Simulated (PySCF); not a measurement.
# C₃H₅NSi: one change and its effect

System: C₃H₅NSi, SMILES C#C[SiH2]N=C.
Method of run 1: GIAO PBE0/6-31G* NMR shielding, non-relativistic, gas phase (PySCF 2.14.0).

The geometry comes from this level: PBE0-D3(BJ)/def2-SVP. Text and figures count atoms from 1; the logs count them from 0 in places.

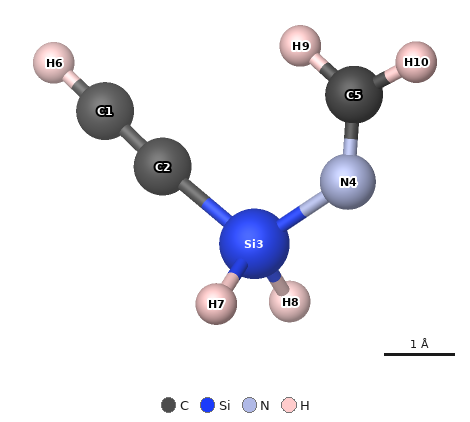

Figure 1. The structure as given in the input (ball-and-stick view, seen at a tilt; atoms are numbered from 1 in the order of the input).

Input, run 1:
```
{"job": {"kind": "nmr", "xc": "PBE0", "basis": "6-31G*", "pop": true}, "charge": 0, "multiplicity": 1}
C      2.215474    -0.971579    -0.088157
C      1.408537    -0.059725    -0.112485
Si     0.100404     1.236143    -0.136811
N     -1.499078     0.552933     0.065513
C     -1.765718    -0.671346     0.214667
H      2.938087    -1.768936    -0.066915
H      0.336117     2.196269     0.975057
H      0.136450     1.947575    -1.442758
H     -1.005420    -1.481487     0.233587
H     -2.814407    -1.001104     0.337094
```

The first line tells a small driver script what to run in PySCF; the rest is the geometry in Å.

Launched with:
```bash
OMP_NUM_THREADS=1 python <driver script> task.json out
```

Hardware: 1 CPU thread, shared host.

Output (run 1):
```
coarse grid: 9048 points
cycle   1  E = -461.1314359474  dE =  4.053e-01  |g| = 4.504e-01  |ddm| = 3.082e+00
cycle   2  E = -461.0750270197  dE =  5.641e-02  |g| = 6.686e-01  |ddm| = 1.032e+00
cycle   3  E = -461.1782742939  dE = -1.032e-01  |g| = 1.488e-01  |ddm| = 6.392e-01
cycle   4  E = -461.1837186717  dE = -5.444e-03  |g| = 3.368e-02  |ddm| = 1.446e-01
cycle   5  E = -461.1838558917  dE = -1.372e-04  |g| = 2.710e-02  |ddm| = 4.389e-02
cycle   6  E = -461.1840405669  dE = -1.847e-04  |g| = 1.936e-03  |ddm| = 2.060e-02
cycle   7  E = -461.1840416131  dE = -1.046e-06  |g| = 5.856e-04  |ddm| = 2.562e-03
final grid: 83408 points
cycle   8  E = -461.1348374132  dE = -1.366e-05  |g| = 5.522e-03  |ddm| = 1.509e-02
cycle   9  E = -461.1348355349  dE =  1.878e-06  |g| = 6.357e-03  |ddm| = 1.178e-02
cycle  10  E = -461.1348455166  dE = -9.982e-06  |g| = 1.255e-03  |ddm| = 6.430e-03
cycle  11  E = -461.1348458824  dE = -3.658e-07  |g| = 2.066e-04  |ddm| = 1.087e-03
cycle  12  E = -461.1348458920  dE = -9.622e-09  |g| = 4.829e-05  |ddm| = 2.064e-04
cycle  13  E = -461.1348458927  dE = -6.386e-10  |g| = 1.574e-05  |ddm| = 6.416e-05
converged SCF energy = -461.1348458927

GIAO shielding tensors (ppm)
atom      isotropic    diamagn.    paramagn.     s11        s22        s33       span
  0 C       99.160     271.205    -172.044     23.155     28.117    246.208    223.052
  1 C      122.398     259.961    -137.563     36.406     42.858    287.930    251.523
  2 Si     451.875     884.252    -432.378    418.181    445.586    491.856     73.675
  3 N      -90.145     322.574    -412.719   -438.926   -123.119    291.610    730.536
  4 C       30.621     257.264    -226.643    -57.561      7.654    141.771    199.331
  5 H       29.580      29.600      -0.021     25.157     25.467     38.114     12.958
  6 H       26.655      29.138      -2.483     23.768     25.379     30.819      7.052
  7 H       26.653      29.139      -2.486     23.765     25.379     30.816      7.051
  8 H       23.351      32.393      -9.042     22.102     22.554     25.396      3.294
  9 H       23.465      27.819      -4.354     22.898     23.637     23.861      0.963
```

Run 2 used a changed input.

The two runs side by side:

```csv
quantity,run 1,run 2
outcome,converged,converged
total energy (hartree),−461.134846,−460.939334
HOMO (eV),−7.10,−7.17
LUMO (eV),−0.62,−0.83
dipole moment (D),2.03,1.93
shielding of C1 (ppm),99.2,95.4
shielding of C2 (ppm),122.4,117.6
shielding of Si3 (ppm),451.9,470.9
shielding of N4 (ppm),−90.1,−108.6
shielding of C5 (ppm),30.6,25.8
shielding of H9 (ppm),23.4,22.8
shielding of H10 (ppm),23.5,23.0
SCF iterations,13,14
basis functions,84,99
wall time (shared host),5.2 s,5.8 s
```

Which change of the input explains these differences?

The change (lines with − go, lines with + come):
```diff
-"basis": "6-31G*"
+"basis": "def2-SVP"
```

The total energy of run 2 is 122.7 kcal/mol higher, which measures the change of settings and not a stability. The HOMO goes from −7.10 to −7.17 eV. The LUMO goes from −0.62 to −0.83 eV. The dipole moment goes from 2.03 to 1.93 D. Of all shieldings, the largest change is that of Si3, by +19.0 ppm. The SCF takes 14 iterations against 13. The basis functions go from 84 to 99.

Output (run 2):
```
coarse grid: 9048 points
cycle   1  E = -460.8321719874  dE =  3.634e-01  |g| = 4.349e-01  |ddm| = 3.340e+00
cycle   2  E = -460.7725719377  dE =  5.960e-02  |g| = 6.666e-01  |ddm| = 1.036e+00
cycle   3  E = -460.8752367635  dE = -1.027e-01  |g| = 1.398e-01  |ddm| = 6.315e-01
cycle   4  E = -460.8800243911  dE = -4.788e-03  |g| = 3.448e-02  |ddm| = 1.414e-01
cycle   5  E = -460.8801802510  dE = -1.559e-04  |g| = 2.686e-02  |ddm| = 4.442e-02
cycle   6  E = -460.8803623716  dE = -1.821e-04  |g| = 1.998e-03  |ddm| = 2.123e-02
cycle   7  E = -460.8803635339  dE = -1.162e-06  |g| = 5.163e-04  |ddm| = 2.670e-03
final grid: 83408 points
cycle   8  E = -460.9393274442  dE = -1.192e-05  |g| = 4.854e-03  |ddm| = 1.676e-02
cycle   9  E = -460.9393253790  dE =  2.065e-06  |g| = 5.804e-03  |ddm| = 1.066e-02
cycle  10  E = -460.9393335175  dE = -8.139e-06  |g| = 1.256e-03  |ddm| = 5.983e-03
cycle  11  E = -460.9393338882  dE = -3.706e-07  |g| = 1.775e-04  |ddm| = 1.058e-03
cycle  12  E = -460.9393338952  dE = -6.991e-09  |g| = 6.553e-05  |ddm| = 2.211e-04
cycle  13  E = -460.9393338960  dE = -8.067e-10  |g| = 3.962e-05  |ddm| = 8.208e-05
cycle  14  E = -460.9393338964  dE = -3.885e-10  |g| = 8.661e-06  |ddm| = 3.485e-05
converged SCF energy = -460.9393338964

GIAO shielding tensors (ppm)
atom      isotropic    diamagn.    paramagn.     s11        s22        s33       span
  0 C       95.439     259.749    -164.310     17.839     23.471    245.008    227.169
  1 C      117.560     266.495    -148.935     28.495     36.281    287.905    259.410
  2 Si     470.887     882.683    -411.796    435.445    464.732    512.483     77.038
  3 N     -108.562     322.312    -430.874   -485.673   -138.790    298.777    784.450
  4 C       25.766     255.340    -229.574    -64.209     -2.062    143.568    207.776
  5 H       29.079      32.797      -3.718     24.312     24.723     38.202     13.890
  6 H       26.251      28.403      -2.152     23.416     24.943     30.395      6.979
  7 H       26.250      28.406      -2.156     23.413     24.944     30.391      6.978
  8 H       22.829      33.176     -10.347     21.631     21.852     25.003      3.372
  9 H       22.951      27.927      -4.975     22.197     23.035     23.623      1.426
```

Hardware for the timed runs behind this: one thread of Arm Neoverse V2. The machines were shared with other jobs.
